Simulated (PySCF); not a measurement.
# doublet [C2H2Cl2]+: levels of theory compared

We compute a comparison of 6 runs (UHF/STO-3G, UHF/3-21G, UB3LYP/def2-SVPD, UCAM-B3LYP/def2-SVPD, UM06-2X/def2-SVPD, UM06-L/def2-SVPD) of doublet [C2H2Cl2]+. Input form: a Python script.

The results are computed with PySCF 2.14.0.

3 further runs of the same task are left out: 3 set aside as unsound or not needed.

**1. Starting point**

[C2H2Cl2]+: 6 atoms, total charge +1, spin state doublet. SMILES of the parent species: `Cl/C=C/Cl`. The coordinates come from a GFN2-xTB relaxation. That shape belongs to the parent species and isn't relaxed for this state.

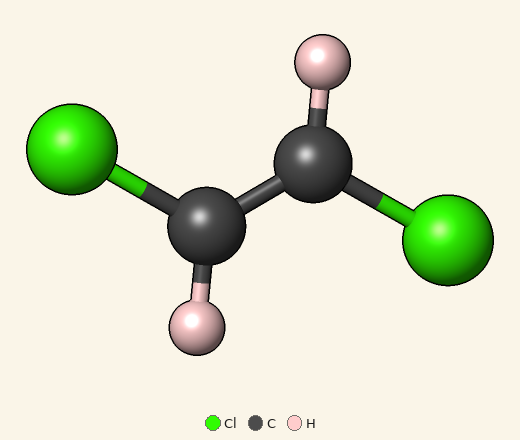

Viewed from a chosen angle; chlorine green, carbon dark grey, hydrogen pink.

**2. The energy at UHF/STO-3G (run 1)**

Contents of run.py:

```python
from pyscf import gto

mol = gto.M(
    atom='''
Cl   1.724330  -0.267400   1.227460
C    0.613450  -0.236580  -0.075860
C   -0.613700   0.235980   0.074770
Cl  -1.726040   0.268860  -1.226520
H    0.998250  -0.625760  -1.005100
H   -0.996290   0.624890   1.005260
''',
    basis='sto-3g',
    spin=1,
    max_memory=1860,
    verbose=3,
    charge=1,
)

calc0 = mol.UHF()
calc0.conv_tol = 1e-10
calc0.kernel()
if not calc0.converged:
    calc0 = calc0.newton().run(calc0.mo_coeff, calc0.mo_occ)

e_tot = calc0.e_tot
print(f'total energy: {e_tot:.8f} hartree')
```

Run with:

```console
$ OMP_NUM_THREADS=1 python run.py
```

The program printed:

```text
converged SCF energy = -984.766187747833  <S^2> = 0.75304997  2S+1 = 2.0030476
total energy: -984.76618775 hartree
```

Wall time 0.75 s (1 thread of Arm Neoverse V2, shared host); peak memory 0.12 GiB.

**3. A single-point energy at UHF/3-21G (run 2)**

Contents of input.py:

```python
from pyscf import gto, scf

molecule = gto.M(
    atom='''
Cl     1.724330    -0.267400     1.227460
C      0.613450    -0.236580    -0.075860
C     -0.613700     0.235980     0.074770
Cl    -1.726040     0.268860    -1.226520
H      0.998250    -0.625760    -1.005100
H     -0.996290     0.624890     1.005260
''',
    max_memory=1860,
    spin=1,
    verbose=3,
    charge=1,
    basis='3-21g',
)

calc0 = scf.UHF(molecule)
calc0.conv_tol = 1e-10
calc0.kernel()
if not calc0.converged:
    calc0 = calc0.newton().run(calc0.mo_coeff, calc0.mo_occ)

energy = calc0.e_tot
print('Final energy', energy)
```

Run with:

```console
$ OMP_NUM_THREADS=1 python input.py
```

The program printed:

```text
converged SCF energy = -990.667114453541  <S^2> = 0.75595034  2S+1 = 2.0059415
Final energy -990.6671144535405
```

Run time: 0.71 s. Hardware: 1 thread of Arm Neoverse V2, shared host; peak memory 0.1 GiB.

**4. A single-point energy at UB3LYP/def2-SVPD (run 3)**

Contents of start.xyz:

```xyz
6
C2H2Cl2
Cl     1.724330    -0.267400     1.227460
C      0.613450    -0.236580    -0.075860
C     -0.613700     0.235980     0.074770
Cl    -1.726040     0.268860    -1.226520
H      0.998250    -0.625760    -1.005100
H     -0.996290     0.624890     1.005260
```

Contents of job.py:

```python
from pyscf import gto, dft

mol = gto.M(
    atom='start.xyz',
    verbose=3,
    max_memory=1860,
    spin=1,
    basis='def2-svpd',
    charge=1,
)

mf = dft.UKS(mol)
mf.xc = 'b3lyp'
mf.grids.level = 5
mf.conv_tol = 1e-10
mf.kernel()
if not mf.converged:
    mf = mf.newton().run(mf.mo_coeff, mf.mo_occ)

e_tot = mf.e_tot
print(f'total energy: {e_tot:.8f} hartree')
```

Run with:

```console
$ OMP_NUM_THREADS=1 python job.py
```

The program printed:

```text
WARN: HOMO -0.272337038413173 >= LUMO -0.272337038413174

converged SCF energy = -997.131231284104  <S^2> = 0.75280499  2S+1 = 2.002803
total energy: -997.13123128 hartree
```

Run time: 53 s. Hardware: 1 thread of Arm Neoverse V2, shared host; peak memory 0.6 GiB.

Runs 4 to 5 aren't shown in full; the table further down has their settings and results.

**5. A single-point energy at UM06-L/def2-SVPD (run 6)**

Contents of input.py:

```python
from pyscf import gto, dft

system = gto.M(
    atom='''
Cl     3.258511    -0.505313     2.319563
C      1.159252    -0.447071    -0.143355
C     -1.159725     0.445938     0.141295
Cl    -3.261743     0.508072    -2.317787
H      1.886419    -1.182515    -1.899364
H     -1.882715     1.180871     1.899666
''',
    verbose=3,
    charge=1,
    spin=1,
    basis='def2-svpd',
    max_memory=1860,
    unit='bohr',
)

calc0 = dft.UKS(system)
calc0.xc = 'm06-l'
calc0.conv_tol = 1e-10
calc0.grids.level = 5
calc0.kernel()
if not calc0.converged:
    calc0 = calc0.newton().run(calc0.mo_coeff, calc0.mo_occ)

e_final = calc0.e_tot
print('E(%s) = %.9f' % ('M06-L', e_final))
```

Run with:

```console
$ OMP_NUM_THREADS=1 python input.py
```

The program printed:

```text
WARN: HOMO -0.280815363533036 >= LUMO -0.280815363533037

converged SCF energy = -997.094589757067  <S^2> = 0.75171416  2S+1 = 2.0017134
E(M06-L) = -997.094589757
```

Wall time 94 s (1 thread of Arm Neoverse V2, shared host); peak memory 0.64 GiB.

**6. The series**

```
run                 level  integration grid  energy (Eh)  HOMO energy (eV)  LUMO energy (eV)   ⟨S²⟩  wall time
  1            UHF/STO-3G                 –  -984.766188            -17.31             -7.57  0.753     0.75 s
  2             UHF/3-21G                 –  -990.667114            -17.76             -8.50  0.756     0.71 s
  3      UB3LYP/def2-SVPD                 5  -997.131231            -14.31            -11.99  0.753       53 s
  4  UCAM-B3LYP/def2-SVPD                 5  -997.075844            -15.90            -10.75  0.756       57 s
  5     UM06-2X/def2-SVPD                 5  -997.028094            -15.74            -11.05  0.757      2 min
  6      UM06-L/def2-SVPD                 5  -997.094590            -13.58            -12.69  0.752       94 s
```

**7. Summary of results**

| quantity | value |
| --- | --- |
| run 6: total energy | -997.09459 Eh |
| run 6: HOMO energy (highest over α and β) | -13.58 eV |
| run 6: LUMO energy (lowest over α and β) | -12.69 eV |
| run 6: ⟨S²⟩ | 0.752 |

Totals of different functionals can't be ranked against each other. In run 1 the basis is minimal, so the values are rough. All runs together took 5.4 min, the longest 2 min.
